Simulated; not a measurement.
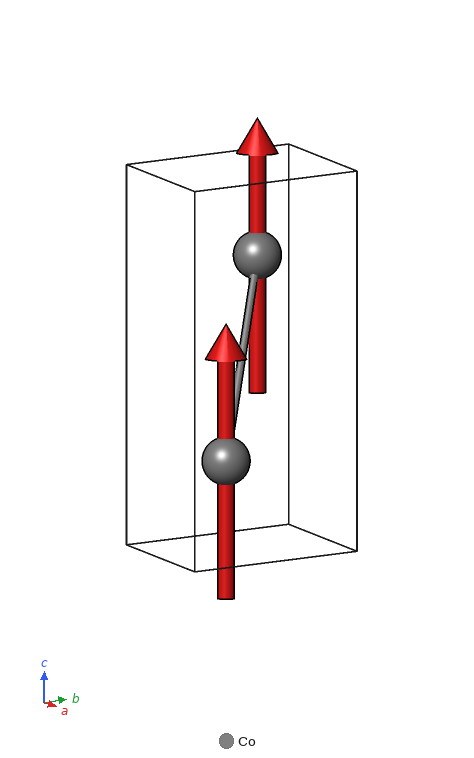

The structure above is drawn in ball-and-stick style and viewed slightly off an axis. The parallelepiped is the simulation cell. Arrows are the site magnetic moments above 0.25 μB; longer means larger, in their computed directions (spin part only); red points roughly along the largest moment (counted as +), blue roughly against it and purple across it.

This is the state reached for Co. Results below were computed with DFT PBE, spin-orbit coupling, plane waves, PAW; the settings were wavefunction cutoff 600 eV, a 20×20×10 mesh of k-points, Gaussian smearing of 0.05 eV, spinor wavefunctions.

**What order do the moments form, and how large are they?**

Ferromagnetic (within this cell). Site moments: 2 Co +1.6 μB. The net spin moment of the whole cell is 3.2 μB.

Starting structure: the standard structure of this element. The cell was then strained or its atoms displaced on purpose. It was relaxed at fixed volume with DFT PBE, spin-orbit coupling, plane waves, PAW.

A run of the PBE fixed-volume relaxation with spin-orbit coupling behind this (2 atoms in its input) needed 1.7 min of wall time on 4 threads (processor not recorded). The program was a development build.
